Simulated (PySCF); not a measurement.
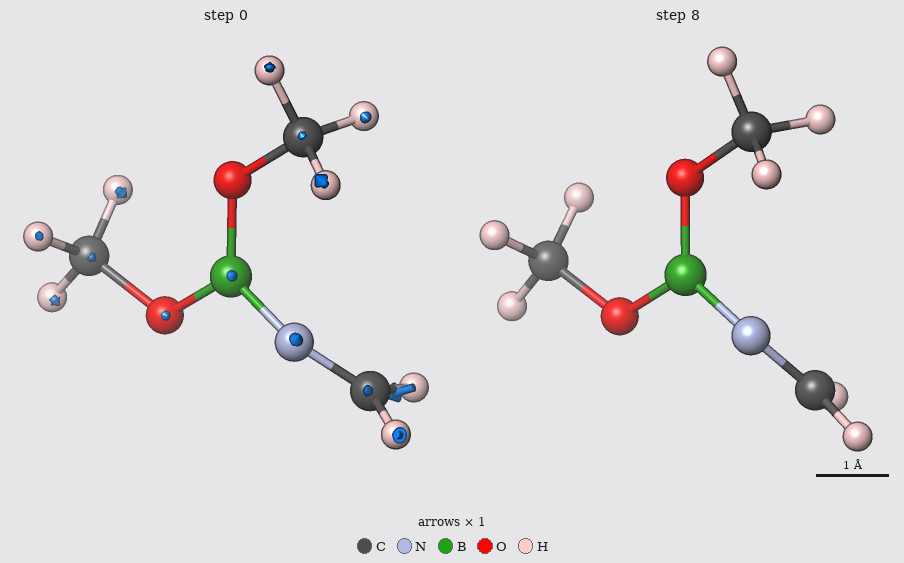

The structure of C$_{3}$H$_{8}$BNO$_{2}$ before (left) and after (right) a relaxation, at one scale. The blue arrows give the displacements, at their true length.

Style: ball-and-stick. Shown from a free direction.

The start comes from GFN2-xTB. Its atoms were then displaced at random by about 0.01 Å.

Level of theory: PySCF, PBE0-D3(BJ)/def2-SVP geometry optimisation, gas phase. 

### Describe what moved and what it gained.

The energy falls by 17.1 kJ/mol in 8 geometry steps. The largest move after the best rigid fit is that of an H atom, 0.54 Å. By element the largest moves are H 0.54 Å, N 0.22 Å, C 0.14 Å, B 0.14 Å, O 0.10 Å. Among the contacts that change: C–O 1.445 → 1.404 Å, B–O 1.324 → 1.358 Å, C–H 1.078 → 1.106 Å, C–H 1.119 → 1.100 Å. Bond angles that change, for instance: C–N–B 142.2° → 128.2°, H–C–H 118.3° → 115.1°, O–C–H 105.8° → 108.5°.

Timing: the PBE0-D3(BJ)/def2-SVP geometry optimisation behind this (15 atoms in its input) took 1.9 min of wall time on one thread of Arm Neoverse N1, with a peak memory of 0.53 GiB. The host was shared, so the time is rough.
